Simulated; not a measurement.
# States layer by layer in 1T-MnBr₂ monolayer

The density of states of 1T-MnBr₂ monolayer, projected onto the atoms of each layer (PBE-D3(BJ), 18 × 18 k-points in the plane). Symbols along the top name the layers, the dashed line is the valence edge. The brightest or darkest 1 % of values share one colour.

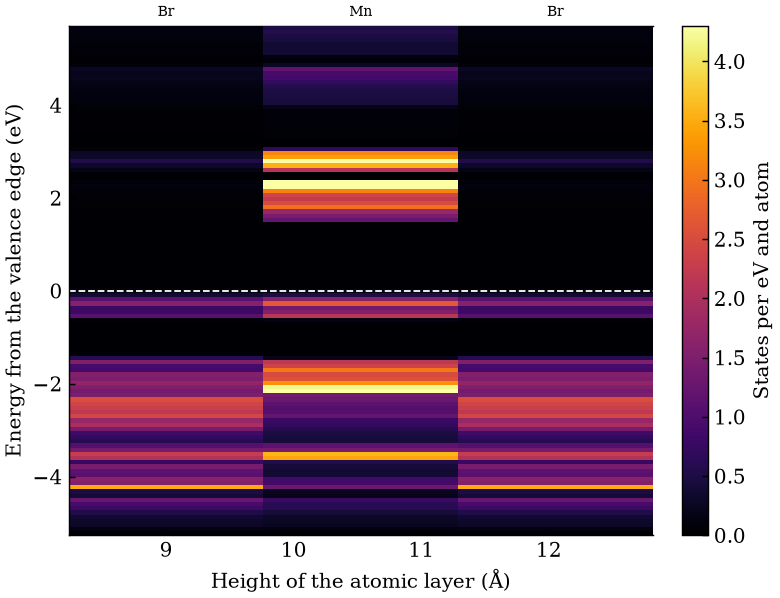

On this mesh of k-points the gap is 1.46 eV, and no layer has states in it. In the top 1 eV of the valence band the Mn layer at 10.5 Å has the most states per atom (0.85 per eV), in the lowest 1 eV of the conduction band the Mn layer at 10.5 Å (2.63). Whether such a sheet can be made isn't tested here.

Unless a measurement is named, the values are calculated.

Measured cost: 43 s on 2 threads of Arm Neoverse V1, shared host (SCF, bands and DOS, PBE-D3(BJ), spin-polarised, MnBr2, 3 atoms, k-mesh 18×18×1, cutoff 420 eV).
